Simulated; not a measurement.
## Electronic structure of CH2AlClSi (SMILES [Cl][Al]1[CH]=[SiH]1) in real space

```xyz
6

C     0.4906   -0.8352    0.6552
Al   -0.5543   -1.7480   -0.6166
Cl   -2.3979   -2.4213   -1.3474
Si    1.6842   -1.4236   -0.5230
H     0.5054   -0.2558    1.5875
H     3.1787   -1.2198   -0.4792
```

Geometry: r2SCAN-D4/def2-SVP.

Theory: isolated molecule in a Gaussian basis; Kohn-Sham density functional theory, functional PBE0.

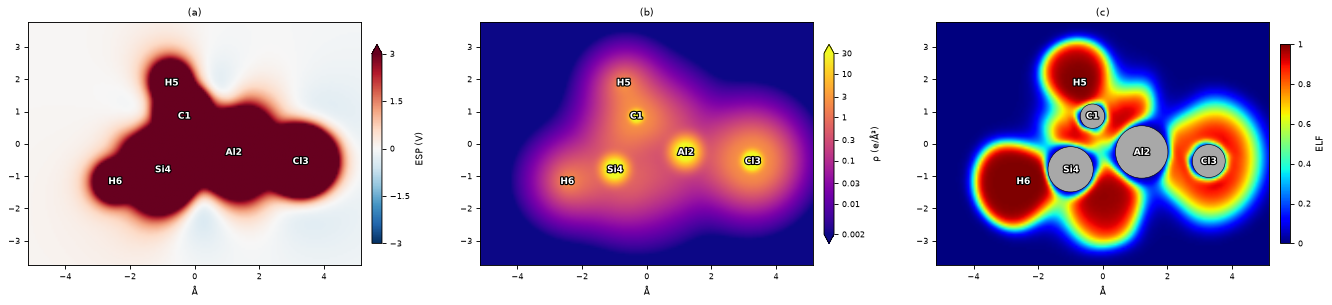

Figure 1. (a) molecular electrostatic potential; (b) electron density; (c) electron localisation function on the molecular plane. Grey discs cover the atomic cores in the ELF map.

Q: Read the bonding off the picture.

A: The plane passes through C, Al, Cl, Si and H nuclei. C–Si (1.78 Å): ρ at the midpoint is about 1 e/Å³; the ELF peaks at about 0.90 between the atoms, as expected for localised, covalent bonding. C–Al (1.88 Å): ρ is about 0.73 e/Å³ halfway; the ELF peaks at about 0.85 in the valence shell of C, 0.7 Å from its nucleus, and is about 0.70 at the midpoint. Al–Cl (2.09 Å): ρ at the midpoint is about 0.74 e/Å³; the ELF peaks at about 0.85 in the valence shell of Cl, 0.9 Å from its nucleus, and is about 0.80 at the midpoint. Al–Si (2.26 Å): the density is about 0.42 e/Å³ at the midpoint, with its minimum of 0.37 e/Å³ about 0.9 Å from Al; the ELF reaches about 0.50 near the midpoint. C–H (1.10 Å): ρ is about 2 e/Å³ halfway; the ELF climbs to about 1 towards the hydrogen, as it does in any bond to H (an ordinary covalent bond to hydrogen). The ELF also peaks beside Cl3, away from the bonds: lone-pair regions. In this plane, outside the dense part of the molecule, the potential is most negative (−0.4 V) near H6.

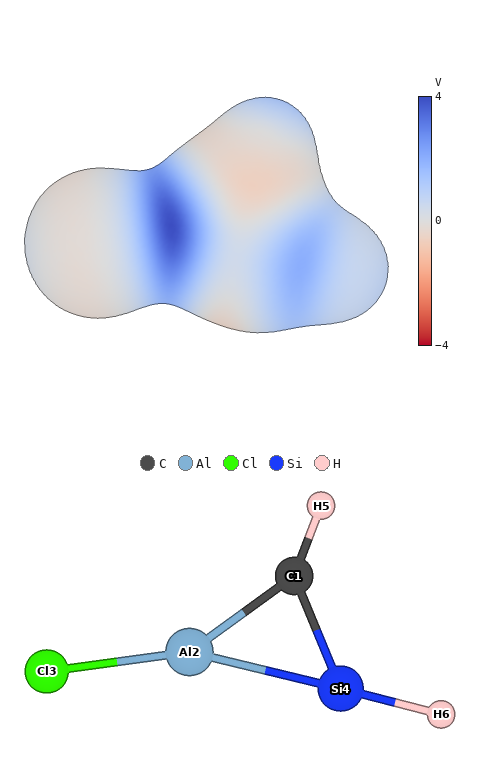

Figure 2. The electrostatic potential painted on the density surface at 0.004 e/bohr³, seen across its widest extent; red is negative and blue positive. The bare structure is drawn below in the same view.

Q: Where is the surface potential most negative and most positive?

A: The most negative region (about −0.6 V) lies over the π face of C1, the most positive (about +3.8 V) over Al2. Cl3 shows a σ-hole: about +0.3 V at the tip opposite its bond, against about −0.1 V on its flanks.

Q: How polar is the molecule by this calculation?

A: Its dipole moment is 1.03 D.

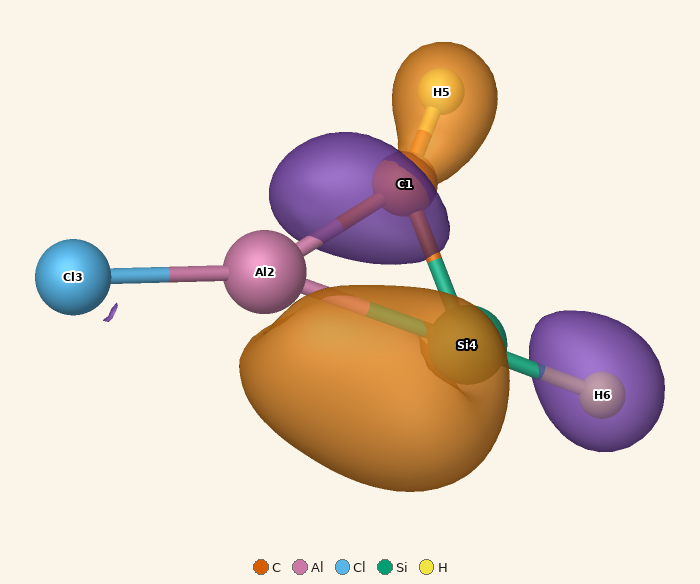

Figure 3. The HOMO at ±0.15 Å⁻³ᐟ² (orange and purple are the two phases), seen at a tilt.

Q: Describe this orbital and give its energy.

A: Its weight (Hirshfeld) is mainly on Si4 (about 45 %), Al2 (about 25 %), C1 (about 15 %) and H6 (about 10 %); it is symmetric in the molecular plane (an in-plane orbital: σ, lone-pair or in-plane π type). Its energy is −7.04 eV.

The run behind this (6 atoms in its input) took 7.5 s (wall time) on one thread of Intel Xeon Platinum 8488C (Sapphire Rapids). The command was `dft run input.yaml --threads 1 --pin off --max-ram 2610MiB --events-out events.jsonl --progress --plain --runs-dir runs`. The host was shared, and the program was a development build.
